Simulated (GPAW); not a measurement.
# Na chain with an S atom bridging one bond: current against bias, fitted and tested on a withheld row

System: Na chain with an S atom bridging one bond, 14 Na and 1 S in the cell. Cell as run: a = 9.000, b = 9.000, c = 46.400 Å, angles 90.0, 90.0, 90.0°, 15 atoms. From the study “A Na chain with an S atom bridging one bond: relaxation, then transmission at several levels”.

Method: GPAW LCAO, PAW setups; relaxation of the junction within the symmetry of its start, lead ends held; GPAW LCAO, PAW setups; Landauer transmission from Green's functions with principal layers (ASE), zero bias (GPAW 26.7.0). Settings shared by all rows: DZP basis, PBE, grid spacing 0.2 Å, smearing width 0.1 eV, energies (-2, 2, 0.025) eV, broadening 0.0001 eV, 1×1×2 SCF mesh, 9 k-points along the leads, period 13.2 Å, temperature 300 K. The leads kept an estimated spacing and the cell its length, so the junction may be under some tension or compression. The geometry comes from the orbital basis, which tends to overbind, and kept the symmetry of the start, so a structure of lower symmetry may lie lower. The currents use the zero-bias T(E) throughout, which holds only while the bias is small against the distance to the nearest feature.

Current through one cell, from the zero-bias transmission. not self-consistent under bias; the bias window is split evenly.

Computed values, one withheld:

```
bias (V)  current (μA)
     0.1          0.69
     0.2          1.36
     0.5             ?
       1          5.60
     1.5          8.07
       2         12.16
```

Q: Fit the rows given and predict the current at bias = 0.5 V.

**Law.** With a transmission fixed at zero bias and a window split evenly, the current is odd in the bias: the first term is the conductance and the next ones follow the change of the transmission across the window. In symbols, I = c1 V + c3 V³ + c5 V⁵, with current in μA.

**Fit.** Least squares on 5 rows gives c1 = 6.3765, c3 = -0.93662 and c5 = 0.21577.

```
bias (V)  computed     fit  computed − fit
     0.1      0.69   0.637           0.053
     0.2      1.36   1.268           0.092
       1      5.60   5.656          -0.056
     1.5      8.07   8.042           0.028
       2     12.16  12.165          -0.005
```

In this fit the linear term is a conductance of 0.0823 G₀ (G₀ = 77.48 μS).

**Prediction.** At bias = 0.5 V the law predicts 3.078 μA. The computed value is 3.21 μA, 0.132 above the prediction (4.3 % of it). The row lies between fitted rows, so this is an interpolation. The miss is 2.4 times the rms residual of the fit, 0.055.

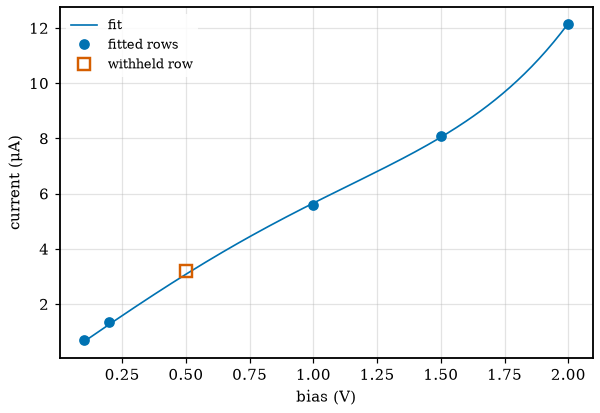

The rows, the fitted law and the withheld row.

Run time: 92 s on 1 thread of Arm Neoverse V2, shared host (GPAW, transmission, PBE, LCAO, Na14S, 15 atoms, k-mesh 1×1×2, basis dzp, transverse mesh 1×1).

[Logs are printed without paths, hosts, clocks, repeated set-up lines and the standing remarks that a program may print on its own settings, such as how far it seeks lower states.]

[Hosts, paths, dates, database ids (printed as entryN), source tags and the programs' standing remarks are cut or masked in the printed files.]
